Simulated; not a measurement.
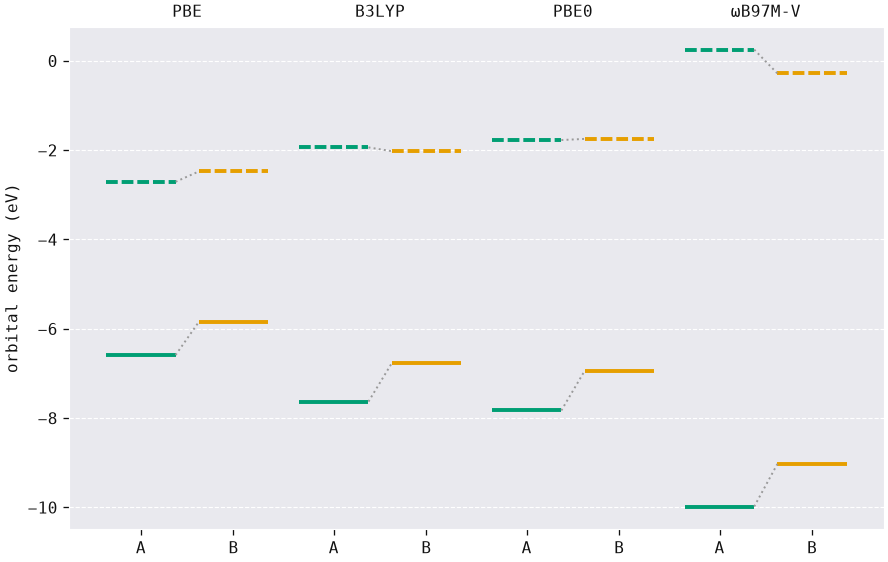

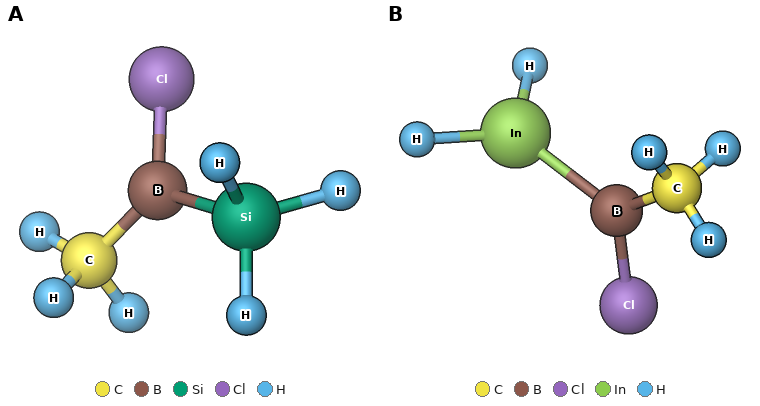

One change: A, CH₆BClSi (SMILES CB([SiH3])Cl), becomes B, CH₅BClIn (SMILES C[B](Cl)[InH2]). SiH₃ on B is replaced by InH₂. HOMO (solid) and LUMO (dashed) computed in def2-TZVPP at PBE0-D4/def2-TZVP geometries, both minima by their frequencies, gas phase. Empty levels above zero depend strongly on the basis.

**What does the change do to HOMO and LUMO?**

PBE: the HOMO rises by 0.74 eV, the LUMO rises by 0.23 eV, and the separation goes from 3.88 to 3.37 eV. B3LYP: the HOMO rises by 0.86 eV, the LUMO falls by 0.08 eV, and the separation goes from 5.69 to 4.75 eV. PBE0: the HOMO rises by 0.88 eV, the LUMO rises by 0.03 eV, and the separation goes from 6.06 to 5.20 eV. ωB97M-V: the HOMO rises by 0.95 eV, the LUMO falls by 0.53 eV, and the separation goes from 10.23 to 8.75 eV.

**Do the functionals agree on the effect?**

Not on every direction; the HOMO shift lies between 0.74 and 0.95 eV and the LUMO shift between −0.53 and 0.23 eV, while the separations themselves differ by up to 6.4 eV between functionals.

Known limits of this run: core potentials past krypton; spin-orbit coupling is left out, and with In it can shift these values.
